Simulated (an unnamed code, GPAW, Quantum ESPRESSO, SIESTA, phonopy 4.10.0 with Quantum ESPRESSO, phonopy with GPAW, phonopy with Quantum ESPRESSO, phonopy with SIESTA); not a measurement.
# KTi (Pm-3m): frozen phonons in the unit cell

Is this structure of KTi (Pm-3m) stable at the zone centre, and do the programs agree?

Calculated with Quantum ESPRESSO 7.5; DFT PBEsol, scalar-relativistic, plane waves, PseudoDojo norm-conserving pseudopotentials (first level).

The structure was built from a prototype and need not be the compound's stable phase.

## Step 1: Set-up

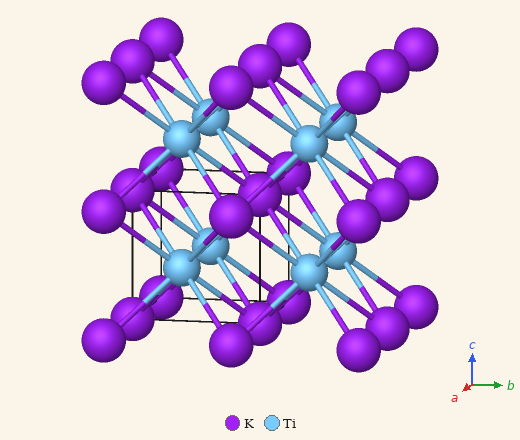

Start, viewed slightly off an axis; potassium purple, titanium blue. 2×2×2 cells are drawn. Some periodic images of atoms are drawn too.

## Step 2: A probe with smearing

A cheap run with smearing and empty bands tells whether the crystal has a gap, which sets the smearing width and the k meshes later on.

This step: DFT PBEsol, scalar-relativistic, plane waves, PAW; PAW set soft_1 (unnamed code).

input.yaml reads:

```yaml
crystal:
  lattice:
    - [4.39726069, 0.0, 0.0]
    - [0.0, 4.39726069, 0.0]
    - [0.0, 0.0, 4.39726069]
  atoms:
    - { symbol: K, position: [0.0, 0.0, 0.0] }
    - { symbol: Ti, position: [0.5, 0.5, 0.5] }
kpoints:
  mp_grid: { grid: [4, 4, 4] }
hamiltonian:
  xc: pbesol
  pseudopotentials: { kind: paw, paw: { folder: soft_1 }, xc_functional: pbe }
scf:
  occupations: { method: gaussian, width: 0.1 }
output:
  forces: true
  stress: true
  eigenvalues: true
```

Command:

```
$ dft run input.yaml --threads 4 --pin off --max-ram 9216MiB --backend cpu --events-out ev --progress --plain --runs-dir out
```

Numbers of over 12 decimals in the logs are rounded to 6 here.

The log of the run:

```text
Engine: dft, aarch64-unknown-linux-gnu
Pseudopotentials: kind: paw
Pseudopotential: K, paw, valence charge 9, recommended cutoff 420 eV (normal), soft_1/K.paw
Pseudopotential: Ti, paw, valence charge 12, recommended cutoff 420 eV (normal), soft_1/Ti.paw
Functional definition: PBEsol
  exchange = pbesol_x
  correlation = pbesol_c
Crystal: 2 atoms, lattice volume = 85.025 Å³
Basis set: ecut = 420 eV, 1647 PW (Γ), exchange–correlation on 60×60×60 points (8 copies of the dense FFT grid, shifted against one another)
Bands: 15, of which v1, the nominal top of the filled ones, is band 11 counted from 1 (10 counted from 0)
Symmetry: 48 space group operations
Space group: Pm-3m (ITA 221), of the structure as read, at distance tolerance 4.4e-5 Å
k-points: 10 of 64
Non-local potential: K, projectors of the file, l = 0: 3, l = 1: 2, l = 2: 2
Non-local potential: Ti, projectors of the file, l = 0: 3, l = 1: 2, l = 2: 3, l = 3: 1
[...]
E_ewald      = -1328.883885
  E_core_change = 0.247270  (= ΣΔE_core)
  E_smearing   = -0.053168  (= −TS)
  E_closure    = -0.000000  (closes the sum)
  Σ components = -3985.961298   (vs F -3985.961298, Δ=0.00e0)
--- Forces (eV/Å), atoms counted from 1 ---
  atom   1  K     -0.00000000     0.00000000    -0.00000000
  atom   2  Ti     0.00000000    -0.00000000    -0.00000000
  max |Σ_I F_I| component: 2.31e-29 eV/Å
--- Stress (GPa, compression-positive) ---
       -3.407483       0.000000      -0.000000
        0.000000      -3.407483       0.000000
        0.000000       0.000000      -3.407483
  P = ⅓ Tr σ = -3.4075 GPa (-34.075 kbar)
--- Band table (eV; the first three rows and the last of 10) ---
  k-point 0: bands = [... 7 lower, -10.2391, 0.5109, 3.4065, 3.4065, 4.2222, 4.2222, 4.2222, 8.0335]
  k-point 1: bands = [... 7 lower, -10.2355, 1.0543, 3.4757, 3.5084, 4.1286, 4.1286, 4.2465, 5.8205]
  k-point 2: bands = [... 7 lower, -10.2319, 2.1115, 3.0623, 3.6182, 4.0411, 4.0411, 4.2712, 4.5297]
  k-point 9: bands = [... 7 lower, -10.3034, 3.6473, 3.6473, 3.6473, 4.4514, 4.4514, 5.0105, 5.0105]
[key lines of the parts left out:]
SCF converged after 8 iterations
Free energy (F): -3985.961298 eV
Fermi energy:    3.731789 eV
```

Wall time 0.4 s (4 threads of Arm Neoverse V2, shared host); peak memory 0.36 GiB.

Numbers from this step:

| Quantity | Value |
| --- | --- |
| pressure | -3.407 GPa |
| volume per atom | 42.51 Å³ |
| gap on the k-mesh | 0 eV |

No gap opens on this mesh, so smearing is kept; the start stands at -3.4 GPa.

## Step 3: The level's own cell, Quantum ESPRESSO PBEsol

A level has its own equilibrium cell, which is sought here; levels that aren't relaxed below take the first one's cell. Plane waves with PseudoDojo NC potentials: the basis doesn't move with the atoms and converges with the cutoff.

This step: DFT PBEsol, scalar-relativistic, plane waves, PseudoDojo norm-conserving pseudopotentials (Quantum ESPRESSO 7.5).

relax.py reads:

```python
import os
import numpy as np
from ase.io import read, write
from ase.calculators.espresso import Espresso, EspressoProfile
from ase.constraints import FixSymmetry
from ase.optimize import BFGS
from ase.filters import FrechetCellFilter

def calculator(label):
    return Espresso(profile=EspressoProfile(command='mpirun -n 4 pw.x -nk 4', pseudo_dir=os.path.abspath('pseudo')), directory=label,
                    pseudopotentials={'K': 'K.upf', 'Ti': 'Ti.upf'}, kpts=(10, 10, 10),
                    input_data=dict(ecutwfc=88.0, ecutrho=352.0, occupations='smearing', smearing='fd', degauss=0.00735, conv_thr=1e-10,
                                    mixing_beta=0.7, electron_maxstep=200, tprnfor=True, tstress=True, disk_io='none'))

atoms = read('POSCAR')
atoms.set_constraint(FixSymmetry(atoms, symprec=1e-3))
atoms.calc = calculator('relax')
opt = BFGS(FrechetCellFilter(atoms), trajectory='relax.traj')
if not opt.run(fmax=0.002, steps=80):
    raise RuntimeError('relaxation not converged')
print('cell', atoms.cell.cellpar().round(4), 'volume per atom', round(atoms.get_volume() / len(atoms), 4))
```

POSCAR reads:

```
K  Ti
 1.0000000000000000
     4.3972606900000004    0.0000000000000000    0.0000000000000000
     0.0000000000000000    4.3972606900000004    0.0000000000000000
     0.0000000000000000    0.0000000000000000    4.3972606900000004
 K   Ti 
   1   1
Direct
  0.0000000000000000  0.0000000000000000  0.0000000000000000
  0.5000000000000000  0.5000000000000000  0.5000000000000000
```

Command:

```
$ python relax.py
```

The log of the run:

```text
[clock times left out]
Step          Energy          fmax
BFGS:    0    -2426.054499        0.835895
BFGS:    1    -2426.083918        0.807369
BFGS:    2    -2426.374255        0.079018
BFGS:    3    -2426.375822        0.030683
BFGS:    4    -2426.376106        0.000222
cell [ 3.9243  3.9243  3.9243 90.     90.     90.    ] volume per atom 30.2182
```

Relaxation path:

```
step  energy less that of the first step (eV)  volume (Å³)
   1                                   0.0000        85.03
   2                                  -0.0294        83.52
   3                                  -0.3198        61.87
   4                                  -0.3213        59.89
   5                                  -0.3216        60.44
```

```
conventional cell, symmetrised  before  after   change
                         a (Å)   4.397  3.924  -10.8 %
                         b (Å)   4.397  3.924  -10.8 %
                         c (Å)   4.397  3.924  -10.8 %
              volume (Å³/atom)   42.51  30.22  -28.9 %
```

The relaxed structure:

```cif
data_structure
_symmetry_space_group_name_H-M 'P 1'
_symmetry_Int_Tables_number 1
_cell_length_a 3.9243
_cell_length_b 3.9243
_cell_length_c 3.9243
_cell_angle_alpha 90.000
_cell_angle_beta 90.000
_cell_angle_gamma 90.000
_cell_volume 60.44
loop_
_atom_site_label
_atom_site_type_symbol
_atom_site_fract_x
_atom_site_fract_y
_atom_site_fract_z
_atom_site_occupancy
K1 K 0.00000 0.00000 0.00000 1
Ti2 Ti 0.50000 0.50000 0.50000 1
```

Numbers from this step:

```
volume per atom : 30.22 Å³
```

The cutoff is raised for this step, since the stress converges more slowly than the forces and a low one would shrink the cell.

## Step 4: Forces on displaced atoms, Quantum ESPRESSO PBEsol (own cell)

At the zone centre all cells move alike, so single atoms of the unit cell are moved, by 0.02 Å along the few directions that symmetry leaves unlike.

forces.py reads:

```python
import os
import numpy as np
from ase.io import read, write
from ase.calculators.espresso import Espresso, EspressoProfile
from glob import glob

def calculator(label):
    return Espresso(profile=EspressoProfile(command='mpirun -n 4 pw.x -nk 4', pseudo_dir=os.path.abspath('pseudo')), directory=label,
                    pseudopotentials={'K': 'K.upf', 'Ti': 'Ti.upf'}, kpts=(10, 10, 10),
                    input_data=dict(ecutwfc=76.0, ecutrho=304.0, occupations='smearing', smearing='fd', degauss=0.00735, conv_thr=1e-10,
                                    mixing_beta=0.7, electron_maxstep=200, tprnfor=True, tstress=False, disk_io='none'))

forces = []
for name in sorted(glob('POSCAR-*')):
    atoms = read(name, format='vasp')
    atoms.calc = calculator(name.replace('POSCAR', 'disp'))
    forces.append(atoms.get_forces())
    print(name, 'energy', round(atoms.get_potential_energy(), 6), 'eV  largest force', round(float(abs(forces[-1]).max()), 5), 'eV/A', flush=True)
np.save('forces.npy', np.array(forces))
```

POSCAR reads:

```
K  Ti
 1.0000000000000000
     3.9243340000000018    0.0000000000000000    0.0000000000000000
     0.0000000000000000    3.9243340000000018    0.0000000000000000
     0.0000000000000000    0.0000000000000000    3.9243340000000018
 K   Ti 
   1   1
Direct
  0.0000000000000000  0.0000000000000000  0.0000000000000000
  0.5000000000000000  0.5000000000000000  0.5000000000000000
```

displace.py reads:

```python
import phonopy
from phonopy.interface.calculator import read_crystal_structure, write_supercells_with_displacements

cell, info = read_crystal_structure('POSCAR', interface_mode='vasp')
ph = phonopy.Phonopy(cell, supercell_matrix=[1, 1, 1], primitive_matrix='P')
ph.generate_displacements(distance=0.02)
write_supercells_with_displacements('vasp', ph.supercell, ph.supercells_with_displacements)
ph.save('phonopy_disp.yaml')
print(len(ph.supercells_with_displacements), 'displaced supercells of', len(ph.supercell), 'atoms')
```

Command:

```
$ python displace.py
$ python forces.py
```

The log of the run:

```text
POSCAR-001 energy -2426.374155 eV  largest force 0.04308 eV/A
POSCAR-002 energy -2426.374155 eV  largest force 0.04308 eV/A
```

The largest force component is 0.043 eV/Å.

## Step 5: Force constants by phonopy, Quantum ESPRESSO PBEsol (own cell)

Forces over shifts give the constants, symmetry fills in the rest, and the drift of the forces is removed so that the acoustic modes vanish at Γ.

phonons.py reads:

```python
import numpy as np
import phonopy

ph = phonopy.load('phonopy_disp.yaml', produce_fc=False, is_nac=False)
f = np.load('forces.npy')
ph.forces = f - f.mean(axis=1, keepdims=True)
ph.produce_force_constants()
ph.symmetrize_force_constants()
ph.run_qpoints([[0, 0, 0]])
print('THz', np.round(ph.qpoints.frequencies[0], 3))
ph.set_irreps([0, 0, 0], degeneracy_tolerance=0.05)
ph.show_irreps()
```

Command:

```
$ python phonons.py
```

The log of the run:

```text
THz [-0.     0.     0.     4.946  4.946  4.946]

-------------------------------
  Irreducible representations
-------------------------------
q-point: [0. 0. 0.]
Point group: m-3m
Point group at q-point: m-3m

Original rotation matrices:

     1         2         3         4         5         6
 --------  --------  --------  --------  --------  --------
  1  0  0  -1  0  0   0 -1  0   0  1  0  -1  0  0   1  0  0
  0  1  0   0 -1  0   1  0  0  -1  0  0   0 -1  0   0  1  0
  0  0  1   0  0 -1   0  0  1   0  0 -1   0  0  1   0  0 -1

     7         8         9        10        11        12
 --------  --------  --------  --------  --------  --------
  0  1  0   0 -1  0   1  0  0  -1  0  0   0 -1  0   0  1  0
 -1  0  0   1  0  0   0 -1  0   0  1  0  -1  0  0   1  0  0
  0  0  1   0  0 -1   0  0 -1   0  0  1   0  0 -1   0  0  1

    13        14        15        16        17        18
 --------  --------  --------  --------  --------  --------
 -1  0  0   1  0  0   0  1  0   0 -1  0   0  0  1   0  0 -1
  0  1  0   0 -1  0   1  0  0  -1  0  0   1  0  0  -1  0  0
  0  0 -1   0  0  1   0  0 -1   0  0  1   0  1  0   0 -1  0

    19        20        21        22        23        24
 --------  --------  --------  --------  --------  --------
  0  0  1   0  0 -1   0  0  1   0  0 -1   0  0  1   0  0 -1
  0 -1  0   0  1  0  -1  0  0   1  0  0   0  1  0   0 -1  0
  1  0  0  -1  0  0   0 -1  0   0  1  0  -1  0  0   1  0  0

    25        26        27        28        29        30
 --------  --------  --------  --------  --------  --------
  0  0 -1   0  0  1   0  0 -1   0  0  1   0  0 -1   0  0  1
  1  0  0  -1  0  0   0 -1  0   0  1  0  -1  0  0   1  0  0
  0 -1  0   0  1  0  -1  0  0   1  0  0   0  1  0   0 -1  0

    31        32        33        34        35        36
 --------  --------  --------  --------  --------  --------
  0  0 -1   0  0  1   0  1  0   0 -1  0   1  0  0  -1  0  0
[...]
37        38        39        40        41        42
 --------  --------  --------  --------  --------  --------
[...]
43        44        45        46        47        48
 --------  --------  --------  --------  --------  --------
[...]
Transformation matrix:

 1.000  0.000  0.000
 0.000  1.000  0.000
 0.000  0.000  1.000

Rotation matrices after transformation matrix:

     E         i        C4        S4       C4^2       sgh
 --------  --------  --------  --------  --------  --------
[...]
C4        S4       C4^2       sgh       C2        sgd
 --------  --------  --------  --------  --------  --------
[...]
C4^2       sgh       C2        sgd       C3        S6
 --------  --------  --------  --------  --------  --------
[...]
C2        sgd       C3        S6        C4        S4
 --------  --------  --------  --------  --------  --------
[...]
C3        S6        C2        sgd       C3        S6
 --------  --------  --------  --------  --------  --------
[...]
C4        S4        C3        S6        C4        S4
 --------  --------  --------  --------  --------  --------
[...]
0  1  0   0 -1  0   0  0  1   0  0 -1   0  0  1   0  0 -1
  1  0  0  -1  0  0   1  0  0  -1  0  0   0 -1  0   0  1  0

    C3        S6        C2        sgd       C3        S6
 --------  --------  --------  --------  --------  --------
  0 -1  0   0  1  0  -1  0  0   1  0  0   0 -1  0   0  1  0
  0  0  1   0  0 -1   0  0  1   0  0 -1   0  0 -1   0  0  1
 -1  0  0   1  0  0   0  1  0   0 -1  0   1  0  0  -1  0  0

    C2        sgd       C3        S6        C4        S4
 --------  --------  --------  --------  --------  --------
 -1  0  0   1  0  0   0  1  0   0 -1  0   1  0  0  -1  0  0
  0  0 -1   0  0  1   0  0 -1   0  0  1   0  0 -1   0  0  1
  0 -1  0   0  1  0  -1  0  0   1  0  0   0  1  0   0 -1  0

Character table:

  1 (  -0.000): T1u
    ( 3,   0.0) ( 3, 180.0) ( 1,   0.0) ( 1, 180.0) ( 1, 180.0) ( 1,   0.0)
    ( 1,   0.0) ( 1, 180.0) ( 1, 180.0) ( 1,   0.0) ( 1, 180.0) ( 1,   0.0)
    ( 1, 180.0) ( 1,   0.0) ( 1, 180.0) ( 1,   0.0) ( 0,   0.0) ( 0,   0.0)
    ( 1, 180.0) ( 1,   0.0) ( 0,   0.0) ( 0,   0.0) ( 1,   0.0) ( 1, 180.0)
    ( 0,   0.0) ( 0,   0.0) ( 1, 180.0) ( 1,   0.0) ( 0,   0.0) ( 0,   0.0)
    ( 1,   0.0) ( 1, 180.0) ( 0,   0.0) ( 0,   0.0) ( 1,   0.0) ( 1, 180.0)
    ( 0,   0.0) ( 0,   0.0) ( 1, 180.0) ( 1,   0.0) ( 0,   0.0) ( 0,   0.0)
    ( 1, 180.0) ( 1,   0.0) ( 0,   0.0) ( 0,   0.0) ( 1,   0.0) ( 1, 180.0)

  4 (   4.946): T1u
    ( 3,   0.0) ( 3, 180.0) ( 1,   0.0) ( 1, 180.0) ( 1, 180.0) ( 1,   0.0)
    ( 1,   0.0) ( 1, 180.0) ( 1, 180.0) ( 1,   0.0) ( 1, 180.0) ( 1,   0.0)
    ( 1, 180.0) ( 1,   0.0) ( 1, 180.0) ( 1,   0.0) ( 0,   0.0) ( 0,   0.0)
    ( 1, 180.0) ( 1,   0.0) ( 0,   0.0) ( 0,   0.0) ( 1,   0.0) ( 1, 180.0)
    ( 0,   0.0) ( 0,   0.0) ( 1, 180.0) ( 1,   0.0) ( 0,   0.0) ( 0,   0.0)
    ( 1,   0.0) ( 1, 180.0) ( 0,   0.0) ( 0,   0.0) ( 1,   0.0) ( 1, 180.0)
    ( 0,   0.0) ( 0,   0.0) ( 1, 180.0) ( 1,   0.0) ( 0,   0.0) ( 0,   0.0)
    ( 1, 180.0) ( 1,   0.0) ( 0,   0.0) ( 0,   0.0) ( 1,   0.0) ( 1, 180.0)
```

Worked out from the results:

| Quantity | Value |
| --- | --- |
| highest optical zone-centre mode (no LO-TO term) | 165.0 cm⁻¹ |
| lowest optical zone-centre mode | 165.0 cm⁻¹ |

No LO-TO term; unit eigenvectors of the mass-weighted matrix. The modes at Γ (shares of kinetic energy by element, %):

```
mode  frequency (cm⁻¹)  symmetry  K %  Ti %
   1               0.0       T1u   45    55
   2               0.0       T1u   45    55
   3               0.0       T1u   45    55
   4             165.0       T1u   55    45
   5             165.0       T1u   55    45
   6             165.0       T1u   55    45
```

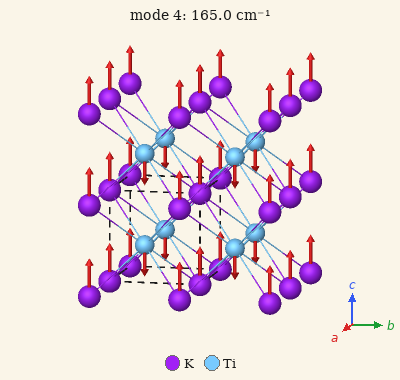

Displacement patterns of mode 4 at Γ; arrows are exaggerated. 2×2×2 cells are drawn. Some periodic images of atoms are drawn too.

The lowest optical mode at Γ lies at 165 cm⁻¹.

## Step 6: Displaced cells, GPAW LDA

Plane waves don't move with the atoms and converge with the cutoff; the PAW setups add fixed atomic parts.

This step: DFT LDA, scalar-relativistic, plane waves, GPAW PAW setups (GPAW 26.7.0).

forces.py reads:

```python
import os
import numpy as np
from ase.io import read, write
from gpaw import GPAW, PW, FermiDirac
from glob import glob
from ase.parallel import parprint, world

def calculator(label):
    return GPAW(mode=PW(600), xc='LDA', kpts={'size': (12, 12, 12), 'gamma': True}, occupations=FermiDirac(0.1),
                convergence={'forces': 1e-4, 'density': 1e-7}, maxiter=200, txt=label + '.txt')

forces = []
for name in sorted(glob('POSCAR-*')):
    atoms = read(name, format='vasp')
    atoms.calc = calculator(name.replace('POSCAR', 'disp'))
    forces.append(atoms.get_forces())
    parprint(name, 'energy', round(atoms.get_potential_energy(), 6), 'eV  largest force', round(float(abs(forces[-1]).max()), 5), 'eV/A', flush=True)
if world.rank == 0:
    np.save('forces.npy', np.array(forces))
```

POSCAR is that of step 4.

displace.py is that of step 4.

Command:

```
$ python displace.py
$ mpirun -n 4 gpaw python forces.py
```

The log of the run:

```text
POSCAR-001 energy -5.26481 eV  largest force 0.04046 eV/A
POSCAR-002 energy -5.26481 eV  largest force 0.04046 eV/A
```

Numbers from this step:

| Quantity | Value |
| --- | --- |
| net force left over, by displaced cell | 0, 0 eV/Å |

The largest force component is 0.040 eV/Å.

[end of part 1 of 2]

[Host names and launcher messages were left out of these logs when they were recorded.]

[Logs are printed without paths, hosts, clocks, repeated set-up lines and the standing remarks that a program may print on its own settings, such as how far it seeks lower states.]

[Hosts, paths, dates, database ids (printed as entryN), source tags and the programs' standing remarks are cut or masked in the printed files.]
